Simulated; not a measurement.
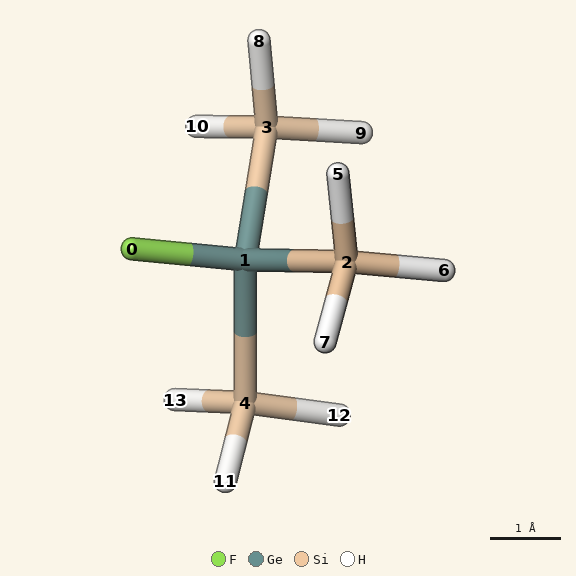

Starting geometry of the run. Atoms are numbered from 0, in the order of the input.

Input file:

```yaml
crystal:
  periodic: [false, false, false]
  atoms:
    - {symbol: F, position_ang: [-2.097275, -0.884084, 0.248416]}
    - {symbol: Ge, position_ang: [-0.476950, -0.202766, 0.058289]}
    - {symbol: Si, position_ang: [0.338716, 0.141080, 2.279141]}
    - {symbol: Si, position_ang: [-0.776012, 1.835017, -1.155647]}
    - {symbol: Si, position_ang: [0.769803, -1.841559, -1.156481]}
    - {symbol: H, position_ang: [-0.542823, 1.087128, 3.010335]}
    - {symbol: H, position_ang: [1.706217, 0.719471, 2.182740]}
    - {symbol: H, position_ang: [0.403674, -1.150791, 3.009629]}
    - {symbol: H, position_ang: [-1.642898, 2.767736, -0.390583]}
    - {symbol: H, position_ang: [0.562333, 2.455874, -1.348634]}
    - {symbol: H, position_ang: [-1.384096, 1.559404, -2.482687]}
    - {symbol: H, position_ang: [0.839551, -3.110610, -0.387419]}
    - {symbol: H, position_ang: [2.146477, -1.314836, -1.359530]}
    - {symbol: H, position_ang: [0.140383, -2.090262, -2.478870]}
basis:
  gaussian: {orbitals: def2-SVP}
hamiltonian: {xc: {name: revPBE}, dispersion: d4}
md: {timestep: 0.5 fs, n_steps: 30, ensemble: nvt_langevin, temperature: 300, initial_velocities: maxwell_boltzmann, friction: 0.01, seed: 430}
```

It was started with:

```sh
dft run in.yaml --threads 4 --pin off --events-out ev --progress --plain --max-ram 11315MiB
```

Result (its end):

```
mean field -82988.35896224 eV, -3049.7659403322 hartree, gradient 8.3e-6 eV, S^2 0.000000; 1 other end points of the search recorded, 0 dependent functions left out
the calculation of the forces begins
reference -82988.35901979 eV, -3049.7659424471 hartree; 46, 46 occupied and 99, 99 virtual orbitals, 1609 factors
md step    30: t =    15.00 fs  T =   280.9 K  F+E_penalty+E_count = -82989.23484373 eV  E_kin = 0.508301 eV  (28 SCF iters, 3 dispersion substeps)
Total energy: -82989.23490128 eV, -3049.7981304983 hartree
Atom 0 at    -2.127233    -0.914357     0.132191 Å, force    -0.152997     0.087650     0.019678 eV/Å
Atom 1 at    -0.493719    -0.191482     0.029952 Å, force     0.464741    -0.569175     0.657076 eV/Å
Atom 2 at     0.346030     0.194951     2.347685 Å, force     0.002132    -0.067099    -1.100480 eV/Å
Atom 3 at    -0.745710     1.858656    -1.162616 Å, force    -0.757959    -0.327093    -0.260821 eV/Å
Atom 4 at     0.767089    -1.918494    -1.129219 Å, force     0.080587     0.564839     0.010275 eV/Å
Atom 5 at    -0.555035     1.203624     2.959323 Å, force    -0.231915     0.072343     0.358999 eV/Å
Atom 6 at     1.666687     0.859179     2.112056 Å, force     0.200763     0.078041     0.026405 eV/Å
Atom 7 at     0.585950    -1.050680     3.141099 Å, force    -0.166881    -0.057482     0.118563 eV/Å
Atom 8 at    -1.952701     2.538993    -0.600804 Å, force    -0.019143     0.208810     0.216284 eV/Å
Atom 9 at     0.456819     2.705160    -1.092145 Å, force     0.452983     0.309627     0.021167 eV/Å
Atom 10 at    -1.133604     1.538060    -2.577790 Å, force     0.193537    -0.001494    -0.132031 eV/Å
Atom 11 at     0.735281    -3.230141    -0.447316 Å, force    -0.168870    -0.379878     0.237252 eV/Å
Atom 12 at     2.189777    -1.484248    -1.167122 Å, force     0.376579     0.157780     0.076772 eV/Å
Atom 13 at     0.373230    -2.047304    -2.558051 Å, force    -0.273555    -0.076867    -0.249140 eV/Å
Dipole moment:     0.308023     0.185563     0.041857 e Å
```

The run converged.

Time and hardware: the run behind this (14 atoms in its input) took 23 s of wall time on 4 threads of AMD EPYC 9R45. The host was shared with other jobs. The program was a development build.
